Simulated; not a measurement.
Run report: Si₂H₃F₃, frequency calculation

- system: Si₂H₃F₃, SMILES F[Si](F)(F)[SiH3]
- method: PBE/def2-SVP, RKS

The geometry was optimised with PBE/def2-SVP. Figures and captions count atoms from 1; the log counts them from 0 in places.

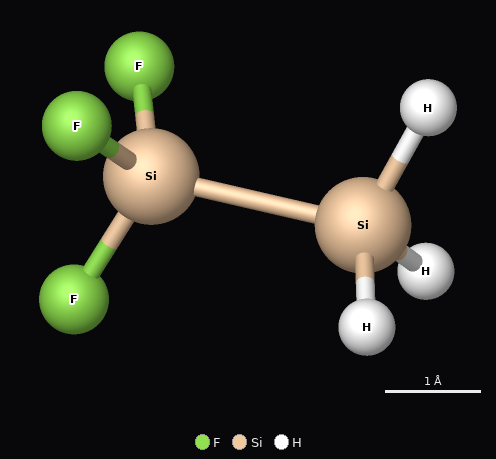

The structure as given in the input (ball-and-stick view, seen at a tilt).

Results in brief:

- outcome: converged
- total energy: −879.485817 hartree
- basis functions: 93
- largest force: 0.001 eV/Å
- zero-point energy: 0.033195 hartree
- dipole moment: 2.01 D
- wavenumbers, lowest and highest: 97 and 2193 cm⁻¹
- hardware: 1 thread of Arm Neoverse N1, 112 GiB of memory available, shared host
- wall time: 2.1 min
- peak memory: 0.12 GiB

Input:
```yaml
crystal:
  periodic: [false, false, false]
  atoms:
    - {symbol: F, position_ang: [1.330990, -1.060608, 1.542392]}
    - {symbol: Si, position_ang: [0.534987, -0.991725, 0.128591]}
    - {symbol: F, position_ang: [-0.507892, -2.236373, 0.107257]}
    - {symbol: F, position_ang: [1.623914, -1.261839, -1.045496]}
    - {symbol: Si, position_ang: [-0.552801, 1.054278, -0.153208]}
    - {symbol: H, position_ang: [-1.540292, 1.236672, 0.963365]}
    - {symbol: H, position_ang: [0.468308, 2.155003, -0.123324]}
    - {symbol: H, position_ang: [-1.265013, 1.047692, -1.475277]}
basis:
  gaussian:
    orbitals: def2-SVP
phonons:
  temperatures: {t_min: 298.15, t_max: 298.15, t_step: 1}
hamiltonian:
  xc: pbe
```

Run as:
```bash
dft run molecule.yaml --threads 1 --pin off --max-ram 3480MiB --events-out events.jsonl --progress --plain --runs-dir runs
```

The program's output:
```
Functional definition: PBE
  name "PBE"
  parameter kappa = 0.804
  parameter beta = 0.06672455060314922
  exchange = pbe_x(kappa = kappa, mu = beta*pi^2/3)
  correlation = pbe_c(beta = beta)
1010 factors; their error is unknown
mean field evaluation 1: about -23927.9951 eV, gradient 5.1e1 eV
mean field evaluation 2: about -23916.1599 eV, gradient 1.0e2 eV
mean field evaluation 4: about -23932.1025 eV, gradient 1.6e0 eV
mean field evaluation 8: about -23932.0282 eV, gradient 2.4e-2 eV
mean field -23932.02823060 eV, -879.4858157632 hartree, gradient 7.4e-5 eV, S^2 0.000000; 0 other end points of the search recorded, 0 dependent functions left out
the calculation of the forces begins
reference -23932.02826232 eV, -879.4858169288 hartree; 29, 29 occupied and 64, 64 virtual orbitals, 1010 factors
these checks for a lower state are left out or cut short: stability, starts, cluster_reference, orbital_swaps, neighbouring_geometries, increment
1010 factors; their error is unknown
mean field evaluation 16: about -23932.0282 eV, gradient 1.1e-1 eV
mean field -23932.02820059 eV, -879.4858146602 hartree, gradient 2.9e-6 eV, S^2 0.000000; 0 other end points of the search recorded, 0 dependent functions left out
[... from here on the field's lines of each further geometry are left out, up to the last ...]
the calculation of the forces begins
reference -23932.02821875 eV, -879.4858153278 hartree; 29, 29 occupied and 64, 64 virtual orbitals, 1010 factors
these checks for a lower state are left out or cut short: stability, starts, cluster_reference, orbital_swaps, neighbouring_geometries, increment
1010 factors; their error is unknown
mean field -23932.02818872 eV, -879.4858142240 hartree, gradient 9.9e-7 eV, S^2 0.000000; 0 other end points of the search recorded, 0 dependent functions left out
the calculation of the forces begins
reference -23932.02822044 eV, -879.4858153897 hartree; 29, 29 occupied and 64, 64 virtual orbitals, 1010 factors
Total energy: -23932.02826232 eV, -879.4858169288 hartree
Atom 0 at     1.330990    -1.060608     1.542392 Å, force     0.000400     0.000007     0.000770 eV/Å
Atom 1 at     0.534987    -0.991725     0.128591 Å, force     0.000276    -0.000553    -0.000105 eV/Å
Atom 2 at    -0.507892    -2.236373     0.107257 Å, force    -0.000614    -0.000522     0.000034 eV/Å
Atom 3 at     1.623914    -1.261839    -1.045496 Å, force     0.000470     0.000047    -0.000589 eV/Å
Atom 4 at    -0.552801     1.054278    -0.153208 Å, force     0.000165    -0.000344    -0.000239 eV/Å
Atom 5 at    -1.540292     1.236672     0.963365 Å, force    -0.000423     0.000533     0.000285 eV/Å
Atom 6 at     0.468308     2.155003    -0.123324 Å, force     0.000028     0.000638     0.000128 eV/Å
Atom 7 at    -1.265013     1.047692    -1.475277 Å, force    -0.000303     0.000195    -0.000284 eV/Å
Dipole moment:    -0.195406     0.367493    -0.050674 e Å
Vibrations: 96.74 126.08 126.19 283.45 283.50 283.74 474.18 511.77 511.92 790.66 860.12 890.12 890.18 940.84 940.89 2174.73 2192.88 2192.89 cm⁻¹, zero-point energy 0.903279 eV
```

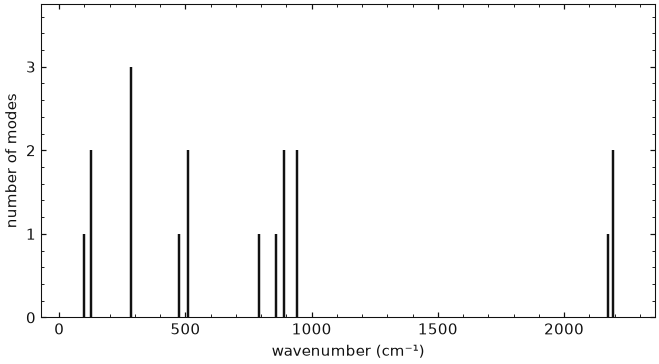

Harmonic vibrational wavenumbers from the force constants; neighbouring modes closer than 10 cm⁻¹ are counted in one stick. 18 modes from 97 to 2193 cm⁻¹, none imaginary.

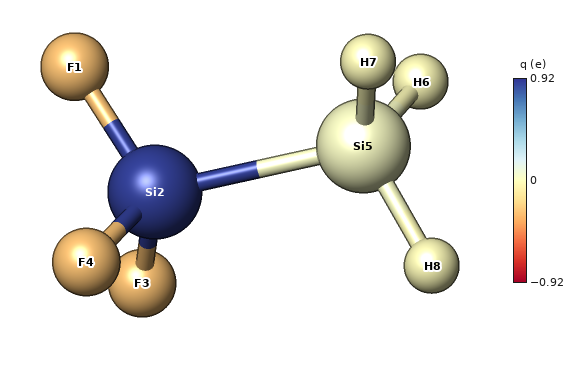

Mulliken charges, as the colour of each atom (ball-and-stick view, seen at a tilt; atoms are numbered from 1 in the order of the input). By element: F −0.28, Si +0.02 to +0.88 and H −0.02 e.
